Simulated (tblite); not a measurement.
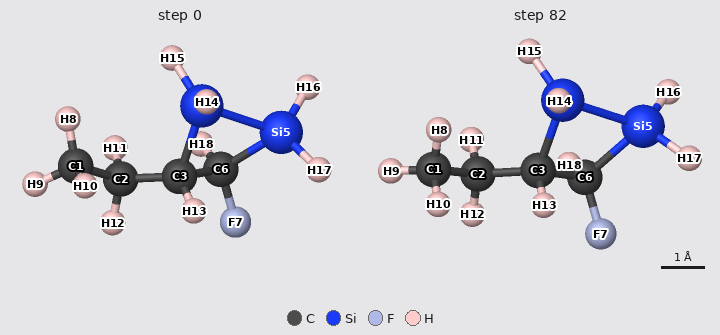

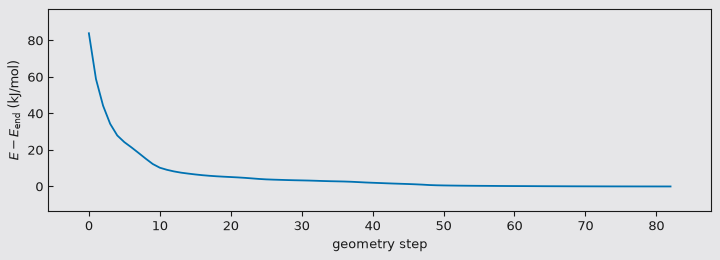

First and last geometry of a relaxation of C4H11FSi2, with the history of the run. A ball-and-stick model, seen from a free direction.

Level of theory: GFN2-xTB geometry optimisation, gas phase (tblite 0.8.0). 

### What do the curves and the structures tell?

It converged. The largest moves after the best rigid fit, 0.54 Å, are those of H atoms. Largest moves by element: H 0.54 Å, F 0.49 Å, C 0.22 Å, Si 0.16 Å. Near-neighbour distances that change, for instance: Si–Si 2.233 → 2.330 Å, C–Si 1.851 → 1.945 Å, C–Si 1.876 → 1.933 Å, C–C 1.473 → 1.523 Å. Among the angles between lasting bonds that change: Si–Si–H 113.9° → 124.2°, H–Si–H 117.7° → 107.6°, Si–Si–H 115.0° → 124.7°. Among other motions, torsion angles change about C–C by about 20°. The energy falls by 83.9 kJ/mol in 82 geometry steps. The run took 1.1 s on 1 thread of Arm Neoverse N1, on a shared host.

```csv
step,"E − E(0), kJ/mol"
0,0.00
1,-25.08
2,-39.67
3,-49.61
4,-55.99
5,-59.65
6,-62.52
7,-65.56
8,-68.66
9,-71.62
10,-73.66
14,-76.88
18,-78.36
21,-78.98
25,-80.05
29,-80.53
33,-80.94
37,-81.36
40,-81.91
44,-82.47
48,-83.15
52,-83.48
55,-83.58
59,-83.69
63,-83.76
67,-83.83
71,-83.87
74,-83.90
78,-83.92
82,-83.93
```
